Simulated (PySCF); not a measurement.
**Two runs on SiH₄**

System: SiH₄, SMILES [SiH4].
Method of the first run: GIAO PBE0/6-31G NMR shielding, non-relativistic, gas phase (PySCF 2.14.0).

The geometry comes from this level: PBE0-D3(BJ)/def2-SVP. Text and figures count atoms from 1; the logs count them from 0 in places.

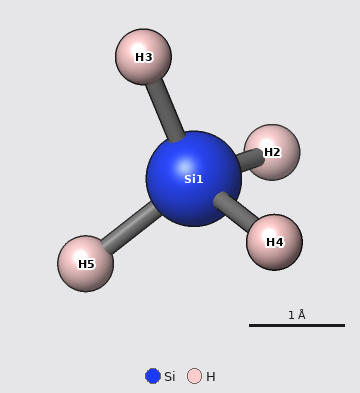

**Figure 1.** The structure as given in the input (ball-and-stick view, seen at a tilt; atoms are numbered from 1 in the order of the input).

Input, the first run:
```
{"job": {"kind": "nmr", "xc": "PBE0", "basis": "6-31G", "pop": true}, "charge": 0, "multiplicity": 1}
Si     0.018604    -0.020708    -0.019400
H     -0.175386     1.206957    -0.846261
H     -0.729147     0.120879     1.264884
H      1.472272    -0.202666     0.267685
H     -0.494253    -1.209232    -0.763398
```

The first line tells a small driver script what to run in PySCF; the rest is the geometry in Å.

Launched with:
```bash
OMP_NUM_THREADS=1 python <driver script> task.json out
```

Hardware: 1 CPU thread, shared host.

Output (the first run):
```
coarse grid: 4104 points
cycle   1  E = -291.7088620998  dE = -2.672e-01  |g| = 4.948e-02  |ddm| = 1.591e+00
cycle   2  E = -291.7096120510  dE = -7.500e-04  |g| = 1.659e-02  |ddm| = 1.049e-01
cycle   3  E = -291.7097206166  dE = -1.086e-04  |g| = 4.921e-03  |ddm| = 3.478e-02
cycle   4  E = -291.7097308762  dE = -1.026e-05  |g| = 1.632e-04  |ddm| = 8.607e-03
cycle   5  E = -291.7097308895  dE = -1.326e-08  |g| = 5.665e-06  |ddm| = 4.324e-04
final grid: 33416 points
cycle   6  E = -291.6937298121  dE = -3.144e-07  |g| = 2.107e-04  |ddm| = 1.996e-03
cycle   7  E = -291.6937298225  dE = -1.049e-08  |g| = 1.151e-04  |ddm| = 5.177e-04
cycle   8  E = -291.6937298280  dE = -5.446e-09  |g| = 6.813e-06  |ddm| = 1.928e-04
cycle   9  E = -291.6937298280  dE = -2.342e-11  |g| = 7.064e-07  |ddm| = 1.451e-05
converged SCF energy = -291.6937298280

GIAO shielding tensors (ppm)
atom      isotropic    diamagn.    paramagn.     s11        s22        s33       span
  0 Si     523.261     881.599    -358.338    523.090    523.258    523.433      0.343
  1 H       29.268      29.145       0.123     26.824     26.826     34.155      7.330
  2 H       29.268      29.151       0.117     26.823     26.825     34.155      7.332
  3 H       29.267      29.137       0.130     26.823     26.826     34.154      7.331
  4 H       29.265      29.135       0.130     26.821     26.823     34.151      7.331
```

The second run used a changed input.

The two runs side by side:

| quantity | the first run | the second run |
| --- | --- | --- |
| outcome | converged | converged |
| total energy (hartree) | −291.693730 | −288.389757 |
| HOMO (eV) | −9.91 | −8.05 |
| LUMO (eV) | 1.77 | 8.57 |
| dipole moment (D) | 0.00 | 0.00 |
| shielding of Si1 (ppm) | 523.3 | 607.7 |
| shielding of H2 (ppm) | 29.3 | 31.0 |
| shielding of H3 (ppm) | 29.3 | 31.0 |
| shielding of H4 (ppm) | 29.3 | 31.0 |
| shielding of H5 (ppm) | 29.3 | 31.0 |
| SCF iterations | 9 | 8 |
| basis functions | 21 | 13 |

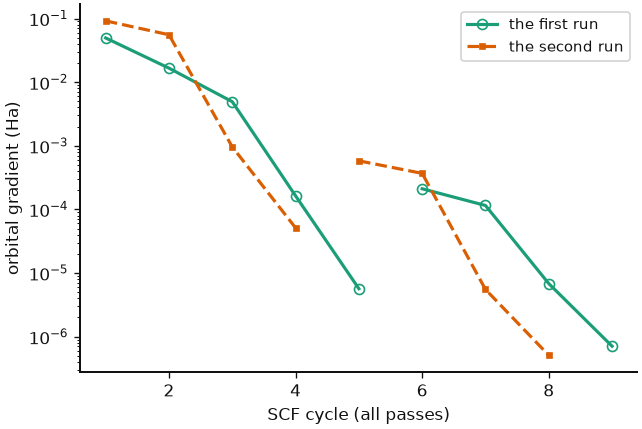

**Figure 2.** Convergence of the two runs: orbital gradient against the SCF cycle. A break in a curve parts two SCF passes (coarse and final grid). The first run takes 9 cycles in all, and the second run takes 8.

Which change of the input explains these differences?

The change (lines with − go, lines with + come):
```diff
-"basis": "6-31G"
+"basis": "STO-3G"
```

The total energy of the second run is 2073.3 kcal/mol higher, which measures the change of settings and not a stability. The HOMO goes from −9.91 to −8.05 eV. The LUMO goes from 1.77 to 8.57 eV. Of all shieldings, the largest change is that of Si1, by +84.5 ppm. The SCF takes 8 iterations against 9. The basis functions go from 21 to 13.

Output (the second run):
```
coarse grid: 4104 points
cycle   1  E = -288.3990260616  dE = -4.717e-01  |g| = 9.178e-02  |ddm| = 2.032e+00
cycle   2  E = -288.4013186231  dE = -2.293e-03  |g| = 5.557e-02  |ddm| = 2.489e-01
cycle   3  E = -288.4025253888  dE = -1.207e-03  |g| = 9.593e-04  |ddm| = 9.388e-02
cycle   4  E = -288.4025259948  dE = -6.060e-07  |g| = 5.124e-05  |ddm| = 2.654e-03
final grid: 33416 points
cycle   5  E = -288.3897567776  dE = -6.102e-07  |g| = 5.791e-04  |ddm| = 3.068e-03
cycle   6  E = -288.3897568702  dE = -9.264e-08  |g| = 3.679e-04  |ddm| = 1.643e-03
cycle   7  E = -288.3897569239  dE = -5.372e-08  |g| = 5.508e-06  |ddm| = 6.113e-04
cycle   8  E = -288.3897569239  dE = -1.421e-11  |g| = 5.086e-07  |ddm| = 1.076e-05
converged SCF energy = -288.3897569239

GIAO shielding tensors (ppm)
atom      isotropic    diamagn.    paramagn.     s11        s22        s33       span
  0 Si     607.746     868.613    -260.867    607.535    607.753    607.951      0.416
  1 H       31.004      30.905       0.099     28.257     28.260     36.495      8.238
  2 H       31.004      30.922       0.083     28.257     28.259     36.497      8.240
  3 H       31.003      30.885       0.118     28.257     28.259     36.494      8.238
  4 H       31.002      30.882       0.119     28.255     28.257     36.494      8.239
```

Wall-clock times with 5 atoms in the input: PBE0/STO-3G NMR shielding, 0.5 s; PBE0/6-31G NMR shielding, 0.78 s. They ran on one thread of Arm Neoverse V1. The times give a sense of scale, and aren't a controlled comparison. The machines were shared with other jobs, which can slow a run.
